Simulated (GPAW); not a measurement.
# Cr2CO2 MXene monolayer: work function by functional and basis, part 2 of 2

Aim: the work function of both faces of Cr2CO2 MXene monolayer, and its spread over functionals and bases.

GPAW 26.7.0; GPAW, PAW setups; layer in a repeated cell with vacuum, relaxation of atoms and in-plane cell (the session's first sound run).

So far, upper work function (eV): step 3 (the slab's potential, PBE, GPAW) 6.43; step 4 (revPBE) 6.31; step 5 (RPBE) 6.31.

## 6. OptPBE vdW: xc = "optPBE-vdW"

Level of this step: GPAW, PAW setups; slab in vacuum (GPAW).

The same geometry under optPBE-vdW, to see how far the functional moves the levels against the vacuum (the van der Waals functionals take revPBE setups).

The input, run.py:

```python
import json
import numpy as np
from ase import Atoms
from gpaw import GPAW, PW

slab = Atoms(
    ['O', 'Cr', 'C', 'Cr', 'O'],
    positions=[
        [-0.00000, 1.66600, 7.00000],
        [1.44280, 0.83301, 7.94698],
        [0.00000, -0.00000, 9.23723],
        [-0.00000, 1.66600, 10.52748],
        [1.44280, 0.83301, 11.47447]],
    cell=[[2.88561, -0.0, 0.0], [-1.4428, 2.49901, 0.0], [0.0, 0.0, 18.4745]],
    pbc=[True, True, False],
    magmoms=[0.0, 2.0, 0.0, 2.0, 0.0])

slab.calc = GPAW(mode=PW(500), xc='optPBE-vdW', kpts={'size': (12, 12, 1), 'gamma': True},
                 occupations={'name': 'fermi-dirac', 'width': 0.05}, nbands='160%',
                 convergence={'density': 1e-05}, maxiter=200,
                 poissonsolver={'dipolelayer': 'xy'},
                 symmetry={'tolerance': 1e-3}, txt='slab.txt')
result = {}
energy = slab.get_potential_energy()
fermi = slab.calc.get_fermi_level()
v = slab.calc.get_electrostatic_potential().mean((0, 1)) - fermi
n = slab.calc.get_pseudo_density().mean((0, 1))
L = slab.cell[2, 2]
z = np.arange(len(v)) * L / len(v)
low, high = slab.positions[:, 2].min(), slab.positions[:, 2].max()
below, above = np.interp([low - 4.8, high + 4.8], z, v)
slopes = [np.interp(x, z, np.gradient(v, z)) for x in (low - 4.8, high + 4.8)]
eps = np.array([[slab.calc.get_eigenvalues(k, s) for k in range(len(slab.calc.get_ibz_k_points()))]
                for s in range(slab.calc.get_number_of_spins())]) - fermi
top, bottom = eps[eps < 0].max(), eps[eps > 0].min()
dipole = slab.get_dipole_moment()[2]
print(f'energy {energy:.4f} eV, Fermi level {fermi:.4f} eV, dipole {dipole:.5f} e A')
print(f'potential 4.8 A off the faces, from the Fermi level: lower {below:.4f} eV, upper {above:.4f} eV')
print(f'slope of the potential there: lower {slopes[0]:.5f}, upper {slopes[1]:.5f} eV/A')
print(f'nearest levels on the mesh: {top:.4f} and {bottom:.4f} eV')
print('magnetic moment', round(slab.get_magnetic_moment(), 3))
result.update(energy=energy, fermi=fermi, dipole=dipole, below=below, above=above, slopes=slopes, edges=[top, bottom],
              z=z.tolist(), v=v.tolist(), n=n.tolist(), positions=slab.positions.tolist(),
              forces=slab.get_forces(apply_constraint=False).tolist(), moments=slab.get_magnetic_moments().tolist())
json.dump(result, open('result.json', 'w'))
```

The run is started by

```bash
$ OMP_NUM_THREADS=1 OPENBLAS_NUM_THREADS=1 python run.py
```

Log:

```text
energy -64.7310 eV, Fermi level -1.4072 eV, dipole -0.00019 e A
potential 4.8 A off the faces, from the Fermi level: lower 6.7097 eV, upper 6.7209 eV
slope of the potential there: lower -0.00023, upper 0.00023 eV/A
nearest levels on the mesh: -0.0237 and 0.0125 eV
magnetic moment 3.991
```

The job ended after 49 s (1 thread of Intel Xeon 6975P-C (Granite Rapids), shared host; peak memory 0.39 GiB).

This step gave:

```yaml
dipole_along_the_normal: -1.90e-4 e·Å
levels_nearest_the_fermi_level_on_the_mesh: -0.02370, 0.01249 eV from the Fermi level
upper_work_function: 6.721 eV
lower_work_function: 6.710 eV
site_moments: -0.01658, 2.038, -0.1299, 2.038, -0.01658 μB
sum_of_the_site_moments: 3.914 μB
```

The upper face's work function is 6.721 eV, against 6.429 eV in the first plane-wave PBE run at this geometry.

## 7. Self-consistent run: xc = "vdW-DF2"

The same geometry under vdW-DF2, to see how far the functional moves the levels against the vacuum (the van der Waals functionals take revPBE setups).

Changes to run.py since step 6:

```diff
@@ -17,3 +17,3 @@
 
-slab.calc = GPAW(mode=PW(500), xc='optPBE-vdW', kpts={'size': (12, 12, 1), 'gamma': True},
+slab.calc = GPAW(mode=PW(500), xc='vdW-DF2', kpts={'size': (12, 12, 1), 'gamma': True},
                  occupations={'name': 'fermi-dirac', 'width': 0.05}, nbands='160%',
```

Log:

```text
energy -159.9503 eV, Fermi level -1.6001 eV, dipole -0.00019 e A
potential 4.8 A off the faces, from the Fermi level: lower 6.9876 eV, upper 6.9987 eV
slope of the potential there: lower -0.00031, upper 0.00031 eV/A
nearest levels on the mesh: -0.0202 and 0.0145 eV
magnetic moment 3.996
```

The job ended after 52 s (1 thread; peak memory 0.37 GiB).

This step gave:

- dipole along the normal: -1.88e-4 e·Å
- levels nearest the Fermi level on the mesh: -0.02017, 0.01448 eV from the Fermi level
- upper work function: 6.999 eV
- lower work function: 6.988 eV
- site moments: -0.003129, 2.031, -0.1244, 2.031, -0.003129 μB
- sum of the site moments: 3.931 μB

The upper face's work function is 6.999 eV, against 6.429 eV in the first plane-wave PBE run at this geometry.

## 8. Self-consistent run: xc = "LDA"

The same geometry under LDA, to see how far the functional moves the levels against the vacuum.

Changes to run.py since step 7:

```diff
@@ -17,3 +17,3 @@
 
-slab.calc = GPAW(mode=PW(500), xc='vdW-DF2', kpts={'size': (12, 12, 1), 'gamma': True},
+slab.calc = GPAW(mode=PW(500), xc='LDA', kpts={'size': (12, 12, 1), 'gamma': True},
                  occupations={'name': 'fermi-dirac', 'width': 0.05}, nbands='160%',
```

Log:

```text
energy -46.2578 eV, Fermi level -1.4692 eV, dipole -0.00019 e A
potential 4.8 A off the faces, from the Fermi level: lower 6.7235 eV, upper 6.7347 eV
slope of the potential there: lower -0.00023, upper 0.00023 eV/A
nearest levels on the mesh: -0.0057 and 0.0136 eV
magnetic moment 3.716
```

Wall time 48 s (1 thread); peak memory 0.22 GiB.

This step gave:

```
levels nearest the Fermi level on the mesh : -0.005704, 0.01360 eV from the Fermi level
upper work function                        : 6.735 eV
lower work function                        : 6.723 eV
site moments                               : -0.01197, 1.864, -0.1016, 1.864, -0.01197 μB
sum of the site moments                    : 3.603 μB
```

The electrostatic potential energy of an electron (without an applied field's), less the Fermi level, planar mean oscillates, so the rows of the table below give means over windows of 1.44 Å about each position, cut where the curve ends. Its maxima inside the range that stand out by 2 % of the span (Å: eV): 7.3: -10.6, 8.8: -5.68, 9.7: -5.68, 11.2: -10.6. Its minima: 7.0: -12.8, 8.0: -18.3, 9.2: -12.6, 10.5: -18.3, 11.5: -12.8.

Table of electrostatic potential energy of an electron (without an applied field's), less the Fermi level, planar mean by z; means over each step:

```csv
z (Å),"electrostatic potential energy of an electron (without an applied field's), less the Fermi level, planar mean (eV)"
0.72,6.72
2.16,6.72
3.60,6.72
5.04,6.67
6.48,-0.859
7.92,-13.1
9.36,-8.27
10.80,-13.9
12.24,2.36
13.68,6.71
15.12,6.73
16.56,6.73
18.00,6.73
```

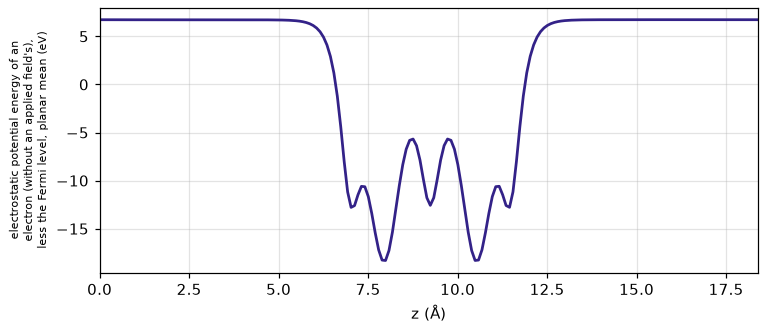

Electrostatic potential energy of an electron (without an applied field's), less the Fermi level, planar mean against z.

The upper face's work function is 6.735 eV, against 6.429 eV in the first plane-wave PBE run at this geometry.

## 9. Real-space grid: mode = "fd"

A real-space grid is a second complete basis, so it checks the plane-wave result.

Changes to run.py since step 8:

```diff
@@ -3,3 +3,3 @@
 from ase import Atoms
-from gpaw import GPAW, PW
+from gpaw import GPAW
 
@@ -17,3 +17,3 @@
 
-slab.calc = GPAW(mode=PW(500), xc='LDA', kpts={'size': (12, 12, 1), 'gamma': True},
+slab.calc = GPAW(mode='fd', h=0.18, xc='PBE', kpts={'size': (12, 12, 1), 'gamma': True},
                  occupations={'name': 'fermi-dirac', 'width': 0.05}, nbands='160%',
```

Log:

```text
energy -43.4663 eV, Fermi level -6.4492 eV, dipole -0.00040 e A
potential 4.8 A off the faces, from the Fermi level: lower 6.4436 eV, upper 6.4548 eV
slope of the potential there: lower -0.00001, upper 0.00001 eV/A
nearest levels on the mesh: -0.0213 and 0.0017 eV
magnetic moment 3.994
```

It took 3.6 min on 1 thread; peak memory 0.46 GiB.

This step gave:

```
dipole along the normal                    : -3.99e-4 e·Å
levels nearest the Fermi level on the mesh : -0.02125, 0.001702 eV from the Fermi level
upper work function                        : 6.455 eV
lower work function                        : 6.444 eV
site moments                               : -0.01852, 2.045, -0.1306, 2.045, -0.01852 μB
sum of the site moments                    : 3.923 μB
```

The electrostatic potential energy of an electron (without an applied field's), less the Fermi level, planar mean oscillates, so the rows of the table below give means over windows of 1.33 Å about each position, cut where the curve ends. Its maxima inside the range that stand out by 2 % of the span (Å: eV): 7.4: -10.7, 8.7: -5.88, 9.8: -5.88, 11.1: -10.7. Its minima: 7.1: -12.9, 7.9: -18.6, 9.2: -12.8, 10.6: -18.6, 11.4: -12.9.

Table of electrostatic potential energy of an electron (without an applied field's), less the Fermi level, planar mean by z; means over each step:

| z (Å) | electrostatic potential energy of an electron (without an applied field's), less the Fermi level, planar mean (eV) |
| --- | --- |
| 0.67 | 6.44 |
| 2.00 | 6.44 |
| 3.33 | 6.44 |
| 4.66 | 6.43 |
| 5.99 | 4.82 |
| 7.32 | -12.2 |
| 8.64 | -10.7 |
| 9.98 | -11.3 |
| 11.30 | -10.2 |
| 12.64 | 5.52 |
| 13.96 | 6.45 |
| 15.30 | 6.45 |
| 16.62 | 6.45 |
| 17.95 | 6.45 |

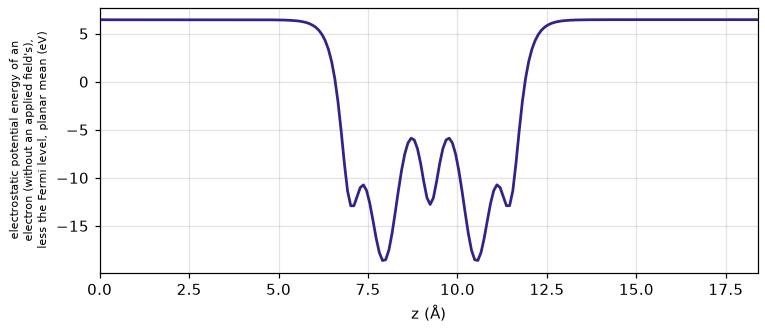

Electrostatic potential energy of an electron (without an applied field's), less the Fermi level, planar mean, plotted against z.

The upper face's work function is 6.455 eV, against 6.429 eV in the first plane-wave PBE run at this geometry.

## 10. Atomic orbitals: mode = "lcao"

Atom-centred orbitals end a few angstrom from the surface, which tests how much the density's tail matters.

Changes to run.py since step 9:

```diff
@@ -17,4 +17,4 @@
 
-slab.calc = GPAW(mode='fd', h=0.18, xc='PBE', kpts={'size': (12, 12, 1), 'gamma': True},
-                 occupations={'name': 'fermi-dirac', 'width': 0.05}, nbands='160%',
+slab.calc = GPAW(mode='lcao', basis='dzp', h=0.18, xc='PBE', kpts={'size': (12, 12, 1), 'gamma': True},
+                 occupations={'name': 'fermi-dirac', 'width': 0.05}, nbands='120%',
                  convergence={'density': 1e-05}, maxiter=200,
```

Log:

```text
energy -39.5869 eV, Fermi level -6.4728 eV, dipole -0.00040 e A
potential 4.8 A off the faces, from the Fermi level: lower 6.4671 eV, upper 6.4784 eV
slope of the potential there: lower 0.00000, upper 0.00000 eV/A
nearest levels on the mesh: -0.0285 and 0.0069 eV
magnetic moment 3.99
```

The job ended after 2.4 min (1 thread; peak memory 0.22 GiB).

Numbers from this step:

```
dipole along the normal                    : -4.03e-4 e·Å
levels nearest the Fermi level on the mesh : -0.02845, 0.006858 eV from the Fermi level
upper work function                        : 6.478 eV
lower work function                        : 6.467 eV
site moments                               : -0.02363, 2.015, -0.1383, 2.015, -0.02363 μB
sum of the site moments                    : 3.845 μB
```

The upper face's work function is 6.478 eV, against 6.429 eV in the first plane-wave PBE run at this geometry.

## 11. All levels side by side

Times are for 1 thread of Intel Xeon 6975P-C (Granite Rapids), shared host. The series side by side:

| no. | run | upper work function (eV) | lower work function (eV) | time | memory (GiB) |
| --- | --- | --- | --- | --- | --- |
| 1 | pw | 6.429 | 6.418 | 40 s | 0.25 |
| 2 | revPBE | 6.310 | 6.299 | 40 s | 0.24 |
| 3 | RPBE | 6.309 | 6.298 | 40 s | 0.25 |
| 4 | optPBE vdW | 6.721 | 6.710 | 49 s | 0.39 |
| 5 | vdW DF2 | 6.999 | 6.988 | 52 s | 0.37 |
| 6 | LDA | 6.735 | 6.723 | 48 s | 0.22 |
| 7 | fd | 6.455 | 6.444 | 3.6 min | 0.46 |
| 8 | lcao | 6.478 | 6.467 | 2.4 min | 0.22 |

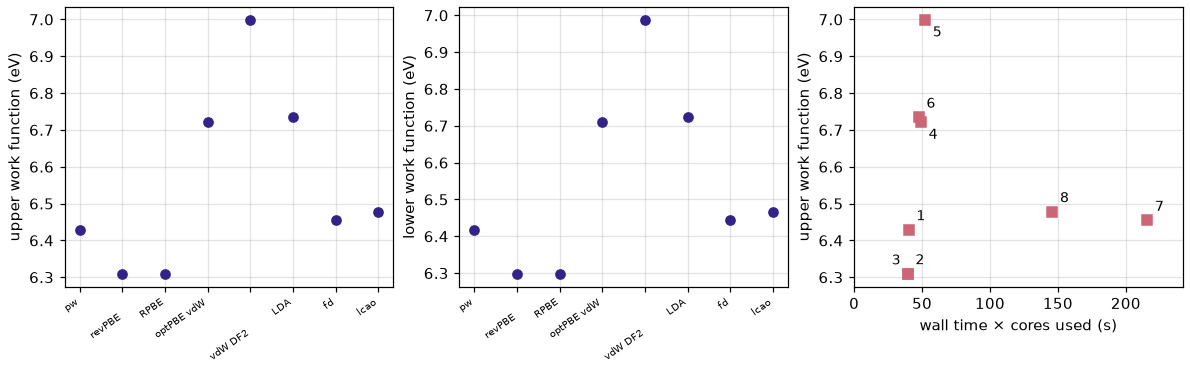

The series as plots; the last panel sets the first result against cost, with the runs numbered as in the table.

## 12. Side by side

Results and costs are gathered.

This step: comparison of work functions, dipole and cost (GPAW 26.7.0).

Ladder, by row:

```
      step  code  work function, upper (eV)  work function, lower (eV)  dipole (e Å)  wall time (s)  peak memory (GiB)  threads
        pw  GPAW                      6.429                      6.418      -1.91e-4          40.21               0.25        1
    revPBE  GPAW                       6.31                      6.299      -1.91e-4          39.51               0.24        1
      RPBE  GPAW                      6.309                      6.298      -1.91e-4          39.85               0.25        1
optPBE-vdW  GPAW                      6.721                       6.71      -1.90e-4          49.25               0.39        1
   vdW-DF2  GPAW                      6.999                      6.988      -1.88e-4          52.28               0.37        1
       LDA  GPAW                      6.735                      6.723      -1.88e-4          47.61               0.22        1
        fd  GPAW                      6.455                      6.444      -3.99e-4          215.9               0.46        1
      lcao  GPAW                      6.478                      6.467      -4.03e-4          145.9               0.22        1
```

## 13. Results

| Quantity | Value |
| --- | --- |
| work function, upper and lower face | 6.429 and 6.418 eV |
| dipole along the normal | -1.9e-4 e Å, near the numerical noise |

With plane waves and PBE the work function is 6.43 eV on the upper face and 6.42 eV on the lower. Over the sound runs of the table the upper face's work function spans 6.309 (RPBE) to 6.999 eV (vdW-DF2). One magnetic start was tried; another order may lie lower. The layer's cell and atoms come from the relaxation; spin-orbit coupling and temperature are left out.

[Logs are printed without paths, hosts, clocks, repeated set-up lines and the standing remarks that a program may print on its own settings, such as how far it seeks lower states.]

[Hosts, paths, dates, database ids (printed as entryN), source tags and the programs' standing remarks are cut or masked in the printed files.]
